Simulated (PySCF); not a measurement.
## Electronic structure of C₃H₇FOSi (SMILES C=C(CF)[SiH2]O) in real space

| atom | x (Å) | y (Å) | z (Å) |
| --- | --- | --- | --- |
| C | -0.7466 | 1.6054 | 0.4624 |
| C | -0.3424 | 0.4114 | 0.0569 |
| C | -1.3221 | -0.7228 | 0.0073 |
| F | -0.7114 | -1.9291 | 0.2977 |
| Si | 1.4284 | 0.0403 | -0.5297 |
| O | 2.1233 | -1.1200 | 0.3611 |
| H | -0.0771 | 2.4475 | 0.4749 |
| H | -1.7582 | 1.7985 | 0.7899 |
| H | -2.1402 | -0.6080 | 0.7257 |
| H | -1.7322 | -0.8323 | -1.0043 |
| H | 2.2830 | 1.1924 | -0.2920 |
| H | 1.3363 | -0.3572 | -1.9392 |
| H | 1.6547 | -1.9255 | 0.5716 |

Geometry: GFN2-xTB, NEB image 0 of 0 to 8.

Computed with PBE0/pcSseg-1, SCF density, gas phase, non-relativistic (PySCF).

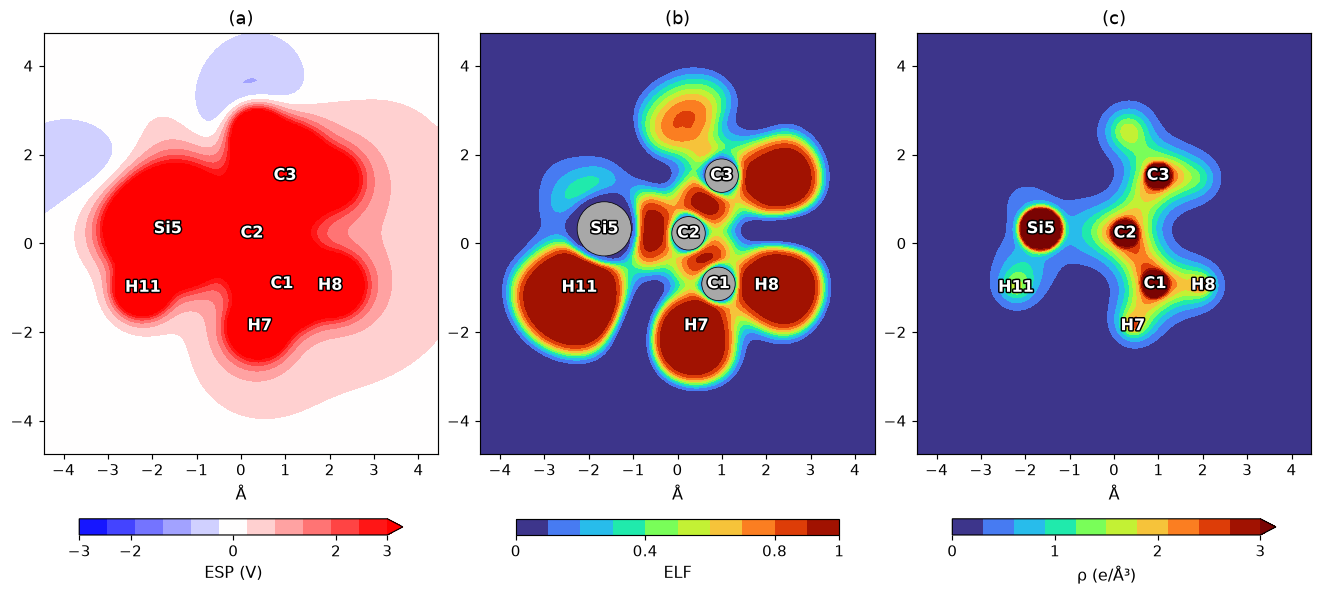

Figure 1. (a) electrostatic potential; (b) electron localisation function; (c) total electron density on the plane of atoms H7, C1 and H8. Grey discs cover the atomic cores in the ELF map.

Question: Describe what can be read from this map.

Answer:
- The section cuts through C, Si and H sites.
- C–C (1.32 Å): the density is about 2.3 e/Å³ at the midpoint; the ELF peaks at about 0.95 between the atoms (a short, multiple covalent bond).
- C–Si (1.90 Å): the density is about 0.92 e/Å³ at the midpoint; the ELF peaks at about 1 between the atoms; a covalent bond.
- C–C (1.50 Å): ρ is about 1.8 e/Å³ halfway; the ELF peaks at about 0.95 between the atoms (a covalent bond).
- C–H (1.08 Å): ρ is about 2 e/Å³ halfway; the ELF climbs to about 1 towards the hydrogen, as it does in any bond to H; an ordinary covalent bond to hydrogen.
- The ELF also peaks beside F4, away from the bonds: lone-pair regions.
- In this plane, outside the dense part of the molecule, the potential is most negative (−0.8 V) near F4, which lies off the plane.

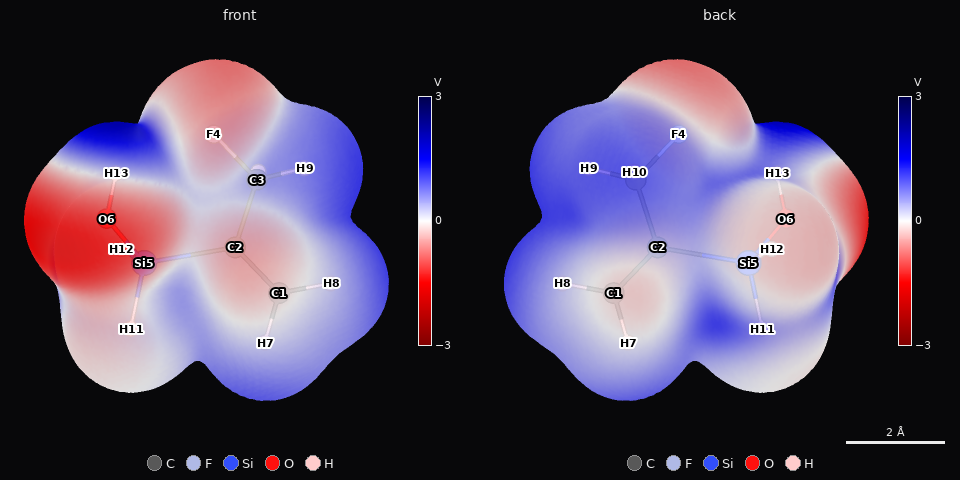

Figure 2. The molecular electrostatic potential painted on the density surface at 0.002 e/bohr³, seen from the front and from behind; red is negative and blue positive.

Question: Describe the electrostatic potential map.

Answer: The most negative region (about −1.6 V) lies over O6, the most positive (about +2.0 V) over H13. O6 is a likely acceptor of a hydrogen bond.

Question: What dipole moment does the calculation give?

Answer: Its dipole moment is 2.43 D.

Run time: the PBE0/pcSseg-1 NMR shielding run behind this (13 atoms in its input) took 36 s of wall time on one thread of AMD EPYC 7571, with a peak memory of 0.71 GiB. The host was shared with other jobs.
